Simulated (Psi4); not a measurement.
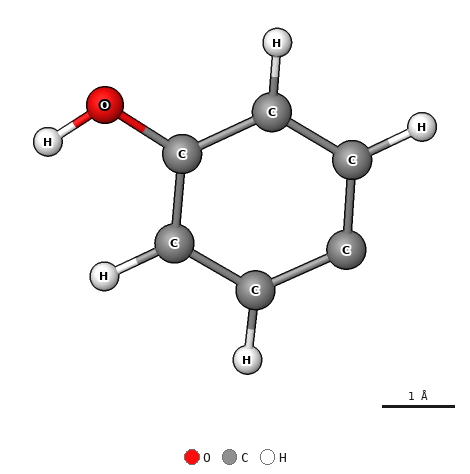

Figure 1. The structure as given in the input (ball-and-stick view, seen at a tilt). Bond lengths as drawn: C–C 1.38 to 1.40 Å, C–H 1.08 to 1.09 Å, C–O 1.35 Å and H–O 0.96 Å.

Optimise calculation of C₆H₅O

System: C₆H₅O, multiplicity 2.
Method: MP2/def2-SVP, UHF (Psi4 1.11).

The run did not end well.

**Input file (job.py)**
```python
import psi4

psi4.set_memory(1600000000)
psi4.set_num_threads(1)
psi4.core.set_output_file('c6h5o.out', False)

mol = psi4.geometry("""
0 2
O      5.30047391    -1.49953547     3.56874779
C      3.18541684    -0.90226864     2.25576607
C      3.11980555    -0.85438298    -0.37405239
C      0.91332353    -0.23266308    -1.62027008
C     -1.28901998     0.35853774    -0.29509963
C     -1.17431361     0.29746179     2.33974550
C      1.01920489    -0.32089439     3.61510277
H      6.64892578    -1.85820549     2.40584812
H      4.81092146    -1.30797394    -1.44590505
H      0.91145270    -0.20889033    -3.66801510
H     -2.86010049     0.74955987     3.41651145
H      1.08496736    -0.36201483     5.66044784
units au
symmetry c1
""")

psi4.set_options({
    'reference': 'uhf',
    'geom_maxiter': 50,
    'num_frozen_docc': 7,
})

result, w = psi4.optimize("mp2/def2-SVP", molecule=mol, return_wfn=True)
print('E =', round(result, 9))
print(mol.to_string(dtype='xyz', units='Angstrom'))
```

Run on 1 thread of AMD EPYC (Zen 3), 192 GiB of memory available, shared host.

Run as:
```bash
python job.py
```

**Output**
```
gradient() will perform analytic gradient computation.
    For method 'MP2', SCF Algorithm Type (re)set to DISK_DF.

   => Loading Basis Set <=

    Name: DEF2-SVP
    Role: ORBITAL
    Keyword: BASIS

         ---------------------------------------------------------
                                   SCF
                              UHF Reference
                        1 Threads,   1525 MiB Core
         ---------------------------------------------------------

  ==> Geometry <==

    Molecular point group: c1
    Full point group: C1

    Geometry (in Bohr), charge = 0, multiplicity = 2:

       Center              X                  Y                   Z               Mass
    ------------   -----------------  -----------------  -----------------  -----------------
         O            3.529587503059    -0.995995487868     2.122450849600    15.994914619570
         C            1.414530433059    -0.398728657868     0.809469129600    12.000000000000
         C            1.348919143059    -0.350842997868    -1.820349330400    12.000000000000
         C           -0.857562876941     0.270876902132    -3.066567020400    12.000000000000
         C           -3.059906386941     0.862077722132    -1.741396570400    12.000000000000
         C           -2.945200016941     0.801001772132     0.893448559600    12.000000000000
         C           -0.751681516941     0.182645592132     2.168805829600    12.000000000000
         H            4.878039373059    -1.354665507868     0.959551179600     1.007825032230
         H            3.040035053059    -0.804433957868    -2.892201990400     1.007825032230
         H           -0.859433706941     0.294649652132    -5.114312040400     1.007825032230
         H           -4.630986896941     1.253099852132     1.970214509600     1.007825032230
         H           -0.685919046941     0.141525152132     4.214150899600     1.007825032230

  Running in c1 symmetry.

  Rotational constants: A =      0.19165  B =      0.09219  C =      0.06225 [cm^-1]
  Rotational constants: A =   5745.53896  B =   2763.81229  C =   1866.13418 [MHz]
  Nuclear repulsion =  262.190105217626524

  Charge       = 0
  Multiplicity = 2
  Electrons    = 49
  Nalpha       = 25
  Nbeta        = 24

  ==> Algorithm <==

  SCF Algorithm Type is DISK_DF.
  DIIS enabled.
  MOM disabled.
  Fractional occupation disabled.
  Guess Type is SAD.
  Energy threshold   = 1.00e-10
  Density threshold  = 1.00e-10
  Integral threshold = 1.00e-12

  ==> Primary Basis <==

  Basis Set: DEF2-SVP
    Blend: DEF2-SVP
    Number of shells: 57
    Number of basis functions: 123
    Number of Cartesian functions: 130
    Spherical Harmonics?: true
    Max angular momentum: 2

   => Loading Basis Set <=

    Name: (DEF2-SVP AUX)
    Role: JKFIT
    Keyword: DF_BASIS_SCF

  ==> Integral Setup <==

  ==> DiskDFJK: Density-Fitted J/K Matrices <==

    J tasked:                  Yes
    K tasked:                  Yes
    wK tasked:                  No
    Integrals threads:           1
    Memory [MiB]:             1144
    Algorithm:                Core
    Integral Cache:           SAVE
    Schwarz Cutoff:          1E-12
    Fitting Condition:       1E-10

   => Auxiliary Basis Set <=

  Basis Set: (DEF2-SVP AUX)
    Blend: DEF2-UNIVERSAL-JKFIT
    Number of shells: 205
    Number of basis functions: 617
    Number of Cartesian functions: 727
    Spherical Harmonics?: true
    Max angular momentum: 4

  Minimum eigenvalue in the overlap matrix is 3.1366135884E-04.
  Reciprocal condition number of the overlap matrix is 4.9340231706E-05.
    Using symmetric orthogonalization.

  ==> Pre-Iterations <==

  SCF Guess: Superposition of Atomic Densities via on-the-fly atomic UHF (no occupation information).

   -------------------------
    Irrep   Nso     Nmo
   -------------------------
     A        123     123
   -------------------------
    Total     123     123
   -------------------------

  ==> Iterations <==

                           Total Energy        Delta E     RMS |[F,P]|

   @DF-UHF iter SAD:  -304.10059750787616   -3.04101e+02   0.00000e+00
   @DF-UHF iter   1:  -304.53369624169932   -4.33099e-01   3.78586e-03 ADIIS/DIIS
   @DF-UHF iter   2:  -304.65698574984219   -1.23290e-01   1.59078e-03 ADIIS/DIIS
   @DF-UHF iter   3:  -304.67614699285474   -1.91612e-02   4.17929e-04 ADIIS/DIIS
   @DF-UHF iter   4:  -304.67915723379821   -3.01024e-03   1.58508e-04 ADIIS/DIIS
   @DF-UHF iter   5:  -304.67971419519222   -5.56961e-04   1.05549e-04 ADIIS/DIIS
   @DF-UHF iter   6:  -304.68027780099669   -5.63606e-04   9.61874e-05 DIIS
   @DF-UHF iter   7:  -304.68075396981970   -4.76169e-04   9.63404e-05 DIIS
   @DF-UHF iter   8:  -304.68082366062549   -6.96908e-05   9.65692e-05 DIIS
   @DF-UHF iter   9:  -304.67942462095425    1.39904e-03   8.84848e-05 DIIS
[... 81 lines of further cycles ...]
   @DF-UHF iter  91:  -304.67291939685185   -7.82085e-04   7.88488e-05 DIIS
   @DF-UHF iter  92:  -304.67268617860191    2.33218e-04   8.33639e-05 DIIS
   @DF-UHF iter  93:  -304.67442308476791   -1.73691e-03   5.46042e-05 DIIS
   @DF-UHF iter  94:  -304.67610335579155   -1.68027e-03   5.51097e-05 DIIS
   @DF-UHF iter  95:  -304.67362691491564    2.47644e-03   6.44854e-05 DIIS
   @DF-UHF iter  96:  -304.67372989099454   -1.02976e-04   6.28351e-05 DIIS
   @DF-UHF iter  97:  -304.67260299532779    1.12690e-03   8.29244e-05 DIIS
   @DF-UHF iter  98:  -304.67357361212515   -9.70617e-04   6.65821e-05 DIIS
   @DF-UHF iter  99:  -304.67306068301980    5.12929e-04   7.52587e-05 DIIS
   @DF-UHF iter 100:  -304.67383230305074   -7.71620e-04   6.31917e-05 DIIS

PsiException: Could not converge SCF iterations in 100 iterations.

  Failed to converge.
```

**Standard output**
```
Some dependencies such as QCElemental have not yet finished migration to pydantic v2. If issues are encountered please downgrade pydantic or upgrade QCElemental as appropriate
psi4.driver.p4util.exceptions.SCFConvergenceError: Could not converge SCF iterations in 100 iterations.
```

**What the run reported**

- outcome: not converged
- wall time: 23 s
- peak memory: 0.25 GiB

**Diagnosis**

The run did not converge: “psi4.driver.p4util.exceptions.SCFConvergenceError: Could not converge SCF iterations in 100 iterations.” Its last values are not results.
